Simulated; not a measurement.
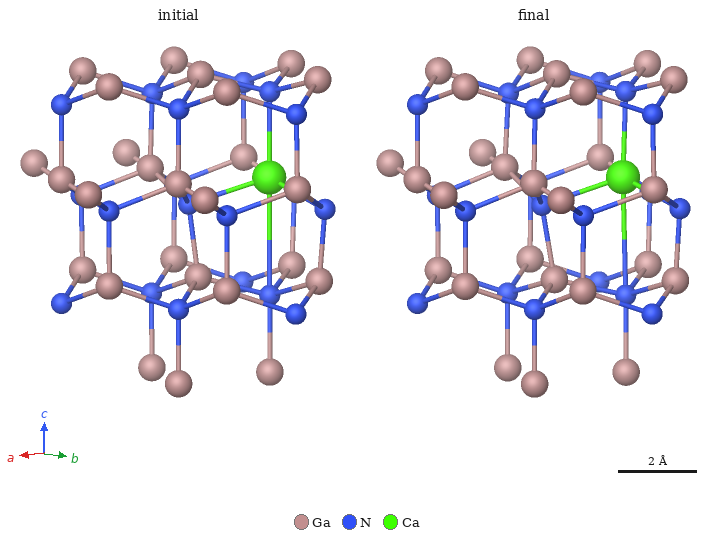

The structure of a defect cell of composition Ga47N48Ca before (left) and after (right) a relaxation, at one scale.

Style: ball-and-stick. Shown: the atoms within 5.0 Å of the atom that moves most (axes of the cell of the calculation), from a free direction.

All numbers below come from an electronic-structure code, DFT, HSE06, PAW, plane waves. Set-up: plane-wave cutoff 420 eV; k-point mesh 1 × 1 × 1; mesh shifted by (0.25, 0.25, 0.25); collinear spin; atoms relaxed in a fixed cell; force threshold 0.03 eV/Å; at most 80 steps.

Summarise the run.

The atom that moves furthest is an N atom (0.081 Å along [3 −1 −1]). By element the largest moves are N 0.081 Å, Ga 0.072 Å, Ca 0.058 Å. The cell stays as it was. Among the contacts that change: Ga–N 1.916 → 1.974 Å, Ga–N 1.902 → 1.950 Å, Ca–N 2.219 → 2.248 Å, Ga–N 1.967 → 1.940 Å. Bond angles that change, for instance: N–Ga–N 99.8° → 94.9°, N–Ga–N 101.1° → 97.1°, N–Ga–N 104.5° → 101.5°. After 6 geometry steps the energy has fallen by 86.9 meV per cell of the calculation. Largest force component: 0.54 eV/Å at the start, 0.006 eV/Å at the end. Cost: 2.7 min on 1 × NVIDIA H100 80GB HBM3 with 11 threads of AMD EPYC 7R13 Processor, peak memory 4.9 GiB.
